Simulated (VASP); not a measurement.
**CdS: potential calculation**

CdS (2 atoms in the cell), computed with Kohn-Sham DFT of a periodic cell, r2SCAN, VASP PAW PBE potentials, recommended, no spin polarisation (VASP 6.6.1).

The structure was built on a prototype by a generator; it need not be a known phase.

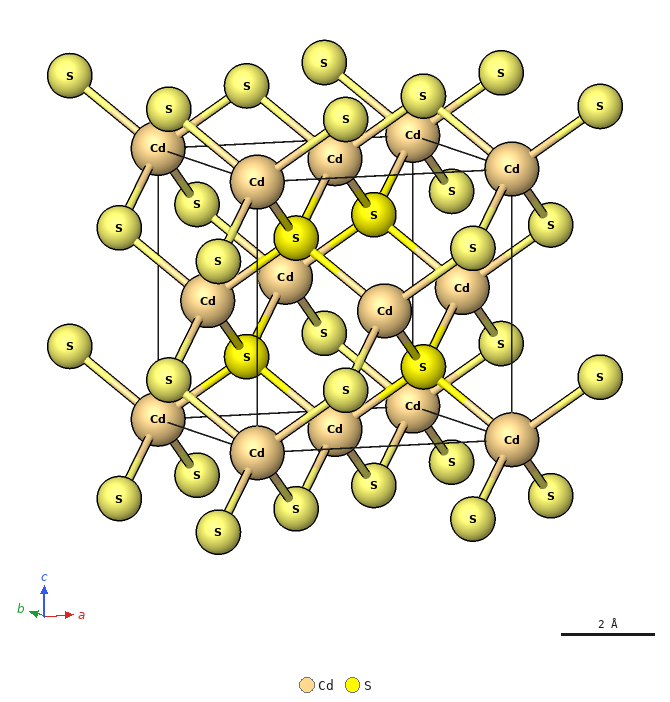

Fig. 1: The structure (ball-and-stick view of the cell 4 times as large as that of the calculation, set on its symmetry axes, seen at an oblique angle; neighbours outside the cell are drawn fainter). Near neighbours in the crystal (not all of them lie inside the picture): Cd has 4 S at 2.55 Å; S has 4 Cd at 2.55 Å.

### INCAR
```
SYSTEM = CdS
PREC = Accurate ; ENCUT = 520
EDIFF = 1E-6 ; ISMEAR = 0
SIGMA = 0.02 ; LREAL = .FALSE.
LASPH = .TRUE. ; NELM = 60
ALGO = Normal ; ISIF = 2
LWAVE = .FALSE. ; LCHARG = .TRUE.
METAGGA = R2SCAN ; LMIXTAU = .TRUE.
LVHAR = .TRUE.
```

### KPOINTS
```
Automatic mesh
0
G
  10 10 10
  0 0 0
```

### POSCAR
```
CdS                                     
1.0
    0.0000000000      2.9430698815      2.9430698815
    2.9430698815     -0.0000000000      2.9430698815
    2.9430698815      2.9430698815      0.0000000000
  Cd              S             
     1     1
Direct
     0.0000000000000000    0.0000000000000000    0.0000000000000000
     0.2500000000000000    0.2500000000000000    0.2500000000000000
```

Run as:
```bash
cat potpaw_PBE.64/Cd/POTCAR potpaw_PBE.64/S/POTCAR > POTCAR
mpirun -np 1 vasp_std > vasp.out
```

### OSZICAR
```
N       E                     dE             d eps       ncg     rms          rms(c)
DAV:   1     0.845923034378E+02    0.84592E+02   -0.92900E+03  1238   0.128E+03
DAV:   2    -0.298721044189E+02   -0.11446E+03   -0.10948E+03  1387   0.298E+02
DAV:   3    -0.348458272964E+02   -0.49737E+01   -0.49590E+01  1447   0.659E+01
DAV:   4    -0.348812592413E+02   -0.35432E-01   -0.35426E-01  1377   0.558E+00
DAV:   5    -0.348817659182E+02   -0.50668E-03   -0.50667E-03  1457   0.640E-01    0.737E+00
DAV:   6    -0.295041087179E+02    0.53777E+01   -0.41716E+00  1227   0.337E+01    0.931E+00
DAV:   7    -0.296009923938E+02   -0.96884E-01   -0.46936E-01  1222   0.894E+00    0.532E+00
DAV:   8    -0.294955573624E+02    0.10544E+00   -0.40506E-01  1222   0.601E+00    0.123E+00
DAV:   9    -0.296669416220E+02   -0.17138E+00   -0.20811E-01  1232   0.441E+00    0.738E-01
DAV:  10    -0.296825743872E+02   -0.15633E-01   -0.12283E-02  1267   0.108E+00    0.320E-01
DAV:  11    -0.296842211070E+02   -0.16467E-02   -0.66956E-03  1262   0.942E-01    0.178E-01
DAV:  12    -0.296851954369E+02   -0.97433E-03   -0.26404E-03  1247   0.535E-01    0.118E-01
DAV:  13    -0.296861709201E+02   -0.97548E-03   -0.12070E-03  1227   0.405E-01    0.314E-02
DAV:  14    -0.296863227986E+02   -0.15188E-03   -0.42236E-05  1377   0.624E-02    0.569E-03
DAV:  15    -0.296863496100E+02   -0.26811E-04   -0.12298E-05  1287   0.359E-02    0.445E-03
DAV:  16    -0.296863517834E+02   -0.21733E-05   -0.54123E-06  1252   0.241E-02    0.454E-03
DAV:  17    -0.296863530023E+02   -0.12190E-05   -0.53454E-07   836   0.856E-03    0.307E-03
DAV:  18    -0.296863534022E+02   -0.39986E-06   -0.28765E-07   811   0.661E-03
   1 F= -.29686353E+02 E0= -.29686353E+02  d E =-.271817E-24
```

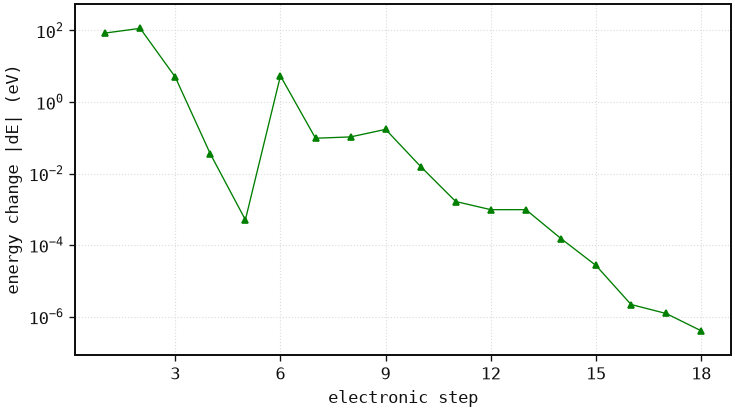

Fig. 2: Convergence of the self-consistent field: energy change |dE| against the electronic step. It takes 18 electronic steps. The density is held fixed in the first few steps, and dE rises again when its update begins.

### Parts of OUTCAR
```
SYSTEM = CdS
   PREC = Accurate
   ENCUT = 520
   EDIFF = 1E-6
   ISMEAR = 0
   LREAL = .FALSE.
   LASPH = .TRUE.
   NELM = 60
   ISIF = 2
   METAGGA = R2SCAN

 ion  position               nearest neighbor table
   1  0.000  0.000  0.000-   2 2.55   2 2.55   2 2.55   2 2.55
   2  0.250  0.250  0.250-   1 2.55   1 2.55   1 2.55   1 2.55

  LATTYP: Found a face centered cubic cell.
 ALAT       =     5.8861397630

  Lattice vectors:

 A1 = (   0.0000000000,   2.9430698815,   2.9430698815)
 A2 = (   2.9430698815,   0.0000000000,   2.9430698815)
 A3 = (   2.9430698815,   2.9430698815,   0.0000000000)

Analysis of symmetry for initial positions (statically):
=====================================================================
 Subroutine PRICEL returns:
 Original cell was already a primitive cell.

 Routine SETGRP: Setting up the symmetry group for a
 face centered cubic supercell.

 Subroutine GETGRP returns: Found 24 space group operations
 (whereof 24 operations were pure point group operations)
 out of a pool of 48 trial point group operations.

The static configuration has the point symmetry T_d .

Analysis of symmetry for dynamics (positions and initial velocities):
=====================================================================
 Subroutine PRICEL returns:
 Original cell was already a primitive cell.

 Routine SETGRP: Setting up the symmetry group for a
 face centered cubic supercell.

 Subroutine GETGRP returns: Found 24 space group operations
 (whereof 24 operations were pure point group operations)
 out of a pool of 48 trial point group operations.

The dynamic configuration has the point symmetry T_d .

 Subroutine INISYM returns: Found 24 space group operations
 (whereof 24 operations are pure point group operations),
 and found     1 'primitive' translations

----------------------------------------------------------------------------------------

                                     Primitive cell

  volume of cell :      50.9837

  direct lattice vectors                    reciprocal lattice vectors
     0.000000000  2.943069882  2.943069882    -0.169890631  0.169890631  0.169890631
     2.943069882  0.000000000  2.943069882     0.169890631 -0.169890631  0.169890631
     2.943069882  2.943069882  0.000000000     0.169890631  0.169890631 -0.169890631

  length of vectors
     4.162129341  4.162129341  4.162129341     0.294259205  0.294259205  0.294259205

  position of ions in fractional coordinates (direct lattice)
     0.000000000  0.000000000  0.000000000
     0.250000000  0.250000000  0.250000000

  ion indices of the primitive-cell ions
   primitive index   ion index
                 1           1
                 2           2

----------------------------------------------------------------------------------------

 KPOINTS: Automatic mesh

Automatic generation of k-mesh.
 Grid dimensions read from file:
 generate k-points for:   10   10   10

 Generating k-lattice:

  Cartesian coordinates                     Fractional coordinates (reciprocal lattice)
    -0.016989063  0.016989063  0.016989063     0.100000000  0.000000000  0.000000000
     0.016989063 -0.016989063  0.016989063     0.000000000  0.100000000  0.000000000
     0.016989063  0.016989063 -0.016989063     0.000000000  0.000000000  0.100000000

  Length of vectors
     0.029425921  0.029425921  0.029425921

  Shift w.r.t. Gamma in fractional coordinates (k-lattice)
     0.000000000  0.000000000  0.000000000

 Subroutine IBZKPT returns following result:
 ===========================================

 Found     47 irreducible k-points:

 Following reciprocal coordinates:
            Coordinates               Weight
  0.000000  0.000000  0.000000      1.000000
  0.100000  0.000000  0.000000      8.000000
  0.200000  0.000000  0.000000      8.000000
  0.300000  0.000000  0.000000      8.000000
  0.400000  0.000000  0.000000      8.000000
  0.500000  0.000000  0.000000      4.000000
  0.100000  0.100000  0.000000      6.000000
  0.200000  0.100000  0.000000     24.000000
  0.300000  0.100000  0.000000     24.000000
  0.400000  0.100000  0.000000     24.000000
  0.500000  0.100000  0.000000     24.000000
 -0.400000  0.100000  0.000000     24.000000
 -0.300000  0.100000  0.000000     24.000000
 -0.200000  0.100000  0.000000     24.000000
 -0.100000  0.100000  0.000000     12.000000
  0.200000  0.200000  0.000000      6.000000
  0.300000  0.200000  0.000000     24.000000
  0.400000  0.200000  0.000000     24.000000
  0.500000  0.200000  0.000000     24.000000
 -0.400000  0.200000  0.000000     24.000000
 -0.300000  0.200000  0.000000     24.000000
 -0.200000  0.200000  0.000000     12.000000
  0.300000  0.300000  0.000000      6.000000
  0.400000  0.300000  0.000000     24.000000
 [... further k-points ...]
   k-points           NKPTS =     47   k-points in BZ     NKDIM =     47   number of bands    NBANDS=     13
   number of dos      NEDOS =    301   number of ions     NIONS =      2
   total plane-waves  NPLWV =  32768
   dimension x,y,z NGX =    32 NGY =   32 NGZ =   32
   dimension x,y,z NGXF=    64 NGYF=   64 NGZF=   64
   ions per type =               1   1
   NGX,Y,Z   is equivalent  to a cutoff of  12.78, 12.78, 12.78 a.u.
   NGXF,Y,Z  is equivalent  to a cutoff of  25.56, 25.56, 25.56 a.u.
 SYSTEM =  CdS
   PREC   = accura    normal or accurate (medium, high low for compatibility)
   ISTART =      0    job   : 0-new  1-cont  2-samecut
   ICHARG =      2    charge: 1-file 2-atom 10-const
   ISPIN  =      1    spin polarized calculation?
   LNONCOLLINEAR =      F non collinear calculations
   LSORBIT =      F    spin-orbit coupling
   LASPH  =      T    aspherical Exc in radial PAW
   ENCUT  =  520.0 eV  38.22 Ry    6.18 a.u.   7.74  7.74  7.74*2*pi/ulx,y,z
   NELM   =     60;   NELMIN=  2; NELMDL= -5     # of ELM steps
   EDIFF  = 0.1E-05   stopping-criterion for ELM
   LREAL  =      F    real-space projection
   EDIFFG = 0.1E-04   stopping-criterion for IOM
   NSW    =      0    number of steps for IOM
   IBRION =     -1    ionic relax: 0-MD 1-quasi-New 2-CG
   NFREE  =      0    steps in history (QN), initial steepest desc. (CG)
   ISIF   =      2    stress and relaxation
   ISYM   =      2    0-nonsym 1-usesym 2-fastsym
   POTIM  = 0.5000    time-step for ionic-motion
   TEBEG  =    0.0;   TEEND  =   0.0 temperature during run
   PSTRESS=    0.0 pullay stress
   NELECT =      18.0000    total number of electrons
   NUPDOWN=      -1.0000    fix difference up-down
   EMIN   =  10.00;   EMAX   =-10.00  energy-range for DOS
   EFERMI =   0.00;   METHOD = LEGACY
   ISMEAR =     0;   SIGMA  =   0.02  broadening in eV -4-tet -1-fermi 0-gaus
   EFERMI_NEDOS =   21; number of points for ismear=-14 and -15
   IALGO  =     38    algorithm
   IMIX   =      4    mixing-type and parameters
     AMIX     =   0.40;   BMIX     =  1.00
     AMIX_MAG =   1.60;   BMIX_MAG =  1.00
  volume/ion in A,a.u.               =      25.49       172.03
  Fermi-wavevector in a.u.,A,eV,Ry     =   1.157058  2.186522 18.215248  1.338783
  Thomas-Fermi vector in A             =   2.293673
   LORBIT       =      0    0 simple, 1 ext, 2 COOP (PROOUT), +10 PAW based schemes
   METAGGA = R2SCAN    functional components
   LHFCALC =     F    Hartree Fock is set to
   AEXX    =    0.0000 exact exchange contribution
   IVDW    =     0    specifies the selected vdW correction
   LEPSILON=     F    determine dielectric tensor
   LRPA    =     F    only Hartree local field effects (RPA)
 non-spin polarized calculation
 Gauss-broadening in eV      SIGMA  =   0.02
  energy-cutoff  :      520.00
  volume of cell :       50.98
 maximum number of plane-waves:      1390
   NGX = 15   NGY = 15   NGZ = 15

 number of electron      18.0000005 magnetization

 Free energy of the ion-electron system (eV)
  ---------------------------------------------------
  ext. energy  EPLUGINS =         0.00000000
  ---------------------------------------------------
  free energy    TOTEN  =       -29.68635340 eV

  energy without entropy =      -29.68635340  energy(sigma->0) =      -29.68635340

 E-fermi :   0.9555     XC(G=0):  -9.5998     alpha+bet : -6.8996

 val. band max:        0.8194951606   @ k =   0.0000   0.0000   0.0000
 cond. band min:       2.3486568766   @ k =   0.0000   0.0000   0.0000
 fundamental gap:      1.5291617160
 Fermi energy:         0.9555408128

 k-point     1 :       0.0000    0.0000    0.0000
  band No.  band energies     occupation
      1     -11.8879      2.00000
      2      -7.0532      2.00000
      3      -7.0532      2.00000
      4      -7.0532      2.00000
      5      -6.5782      2.00000
      6      -6.5782      2.00000
      7       0.8195      2.00000
      8       0.8195      2.00000
      9       0.8195      2.00000
     10       2.3487      0.00000
     11       7.8992      0.00000
     12       7.8992      0.00000
     13       7.8992      0.00000

 k-point     2 :       0.1000    0.0000    0.0000
  band No.  band energies     occupation
      1     -11.8495      2.00000
      2      -7.0388      2.00000
      3      -7.0387      2.00000
      4      -7.0174      2.00000
      5      -6.5788      2.00000
      6      -6.5788      2.00000
      7       0.1321      2.00000
      8       0.7423      2.00000
      9       0.7423      2.00000
     10       2.9318      0.00000
     11       7.6785      0.00000
     12       8.0328      0.00000
     13       8.0328      0.00000

 k-point     3 :       0.2000    0.0000    0.0000
  band No.  band energies     occupation
      1     -11.7485      2.00000
      2      -7.0032      2.00000
      3      -7.0032      2.00000
      4      -6.8978      2.00000
      5      -6.5774      2.00000
      6      -6.5774      2.00000
      7      -1.0204      2.00000
      8       0.5496      2.00000
      9       0.5496      2.00000
     10       3.7169      0.00000
     11       7.4629      0.00000
     12       8.2987      0.00000
     13       8.2987      0.00000

 k-point     4 :       0.3000    0.0000    0.0000
  band No.  band energies     occupation
      1     -11.6234      2.00000
      2      -6.9652      2.00000
      3      -6.9652      2.00000
      4      -6.6744      2.00000
      5      -6.5675      2.00000
      6      -6.5675      2.00000
      7      -2.1668      2.00000
      8       0.3264      2.00000
      9       0.3264      2.00000
     10       4.1483      0.00000
     11       7.7447      0.00000
     12       8.4124      0.00000
     13       8.4124      0.00000

 k-point     5 :       0.4000    0.0000    0.0000
  band No.  band energies     occupation
      1     -11.5225      2.00000
      2      -6.9409      2.00000
      3      -6.9409      2.00000
      4      -6.5513      2.00000
      5      -6.5513      2.00000
      6      -6.3811      2.00000
      7      -3.0899      2.00000
      8       0.1551      2.00000
      9       0.1551      2.00000
     10       4.2484      0.00000
     11       8.3380      0.00000
     12       8.3474      0.00000
     13       8.3474      0.00000

 [... the levels of 18 k-points are left out ...]

 k-point    24 :       0.4000    0.3000    0.0000
  band No.  band energies     occupation
      1     -11.4605      2.00000
      2      -6.8435      2.00000
      3      -6.8019      2.00000
      4      -6.7523      2.00000
      5      -6.5156      2.00000
      6      -6.3892      2.00000
      7      -2.4289      2.00000
      8      -0.7770      2.00000
      9      -0.6305      2.00000
     10       5.1688      0.00000
     11       5.8266      0.00000
     12       9.2436      0.00000
     13      10.4497      0.00000

 [... further k-points ...]

------------------------ aborting loop because EDIFF is reached ----------------------------------------

  FORCE on cell =-STRESS in cart. coord.  units (eV):
  Direction    XX          YY          ZZ          XY          YZ          ZX
  --------------------------------------------------------------------------------------
  -------------------------------------------------------------------------------------
  Total        0.0140044      0.0140044      0.0140044      0.0000000     -0.0000000      0.0000000
  in kB        0.4400930      0.4400930      0.4400930      0.0000000     -0.0000000      0.0000000
  external PRESSURE =       0.4400930 kB  Pullay stress =       0.0000000 kB

 VOLUME and BASIS-vectors are now :
 -----------------------------------------------------------------------------
  energy-cutoff  :      520.00
  volume of cell :       50.98
      direct lattice vectors                 reciprocal lattice vectors
     0.000000000  2.943069882  2.943069882    -0.169890631  0.169890631  0.169890631
     2.943069882  0.000000000  2.943069882     0.169890631 -0.169890631  0.169890631
     2.943069882  2.943069882  0.000000000     0.169890631  0.169890631 -0.169890631

 POSITION                                       TOTAL-FORCE (eV/Angst)
 -----------------------------------------------------------------------------------
      0.00000      0.00000      0.00000        -0.000000     -0.000000     -0.000000
      1.47153      1.47153      1.47153         0.000000      0.000000      0.000000
 -----------------------------------------------------------------------------------
    total drift:                               -0.000004     -0.000004     -0.000004

  FREE ENERGIE OF THE ION-ELECTRON SYSTEM (eV)
  ---------------------------------------------------
  free  energy   TOTEN  =       -29.6863534022 eV

  energy  without entropy=      -29.6863534022  energy(sigma->0) =      -29.68635340
```

### CONTCAR
```
CdS
   1.00000000000000
     0.0000000000000000    2.9430698815000000    2.9430698815000000
     2.9430698815000000    0.0000000000000000    2.9430698815000000
     2.9430698815000000    2.9430698815000000    0.0000000000000000
  Cd              S
     1     1
Direct
     0.0000000000000000    0.0000000000000000    0.0000000000000000
     0.2500000000000000    0.2500000000000000    0.2500000000000000

  0.00000000E+00  0.00000000E+00  0.00000000E+00
  0.00000000E+00  0.00000000E+00  0.00000000E+00
```

### Results in brief

- outcome: converged
- space group (tolerance 0.01 Å): F-43m (216)
- electrons treated: 18
- free energy: −29.6864 eV
- Fermi energy of the self-consistent step: 0.956 eV
- gap on the k-point mesh: 1.53 eV
- pressure: 0.04 GPa
- largest force (length of the vector): under 0.001 eV/Å
- hardware: 1 thread of Intel Xeon (Granite Rapids), 64 GiB of memory available, shared host
- wall time: 43 s
- peak memory: 0.2 GiB
